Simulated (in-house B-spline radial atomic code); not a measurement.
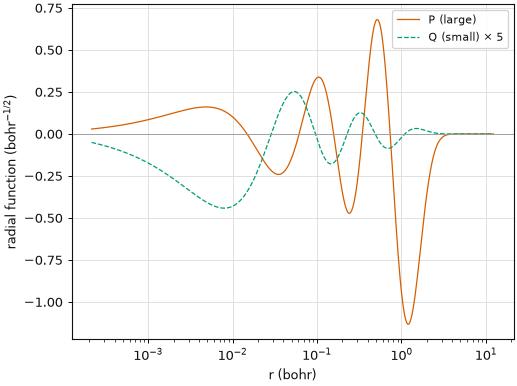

The Pu¹³⁺ ion in the configuration [Xe] 4f14 5d10 6s2 8p1 (open shells shared over both j by 2j + 1). Level of theory: Dirac-Hartree-Fock, average of configuration, Fermi nucleus, basis-set limit. Computed with an in-house B-spline radial code.

```
Z = 94
electrons = 81.0
configuration = [Xe] 4f14 5d10 6s2 8p1
hamiltonian = dirac
method = hf
spin_polarised = False
nucleus = fermi
rms_radius = 5.8948
mass_number = 244
atomic_mass = 244.064204401
speed_of_light = 137.035999084
```

The plot shows the large and small radial components of one occupied spinor.

### Which spinor (n, l, j) is it?

It is 6s1/2. The spinor has κ = −1: the large component has l = 0 and 5 radial nodes (r = 0.0148, 0.0612, 0.157, 0.345 and 0.735 bohr), the small one has l = 1. The small component carries 0.046 % of the norm; ⟨r⟩ = 1.23 bohr and the eigenvalue is −250.0 eV. The nodes of P give n − l − 1 and its extent picks the shell; Q has as many nodes as P for κ < 0 and one more for κ > 0.

The run behind this took 1.2 s on one thread (processor not recorded).
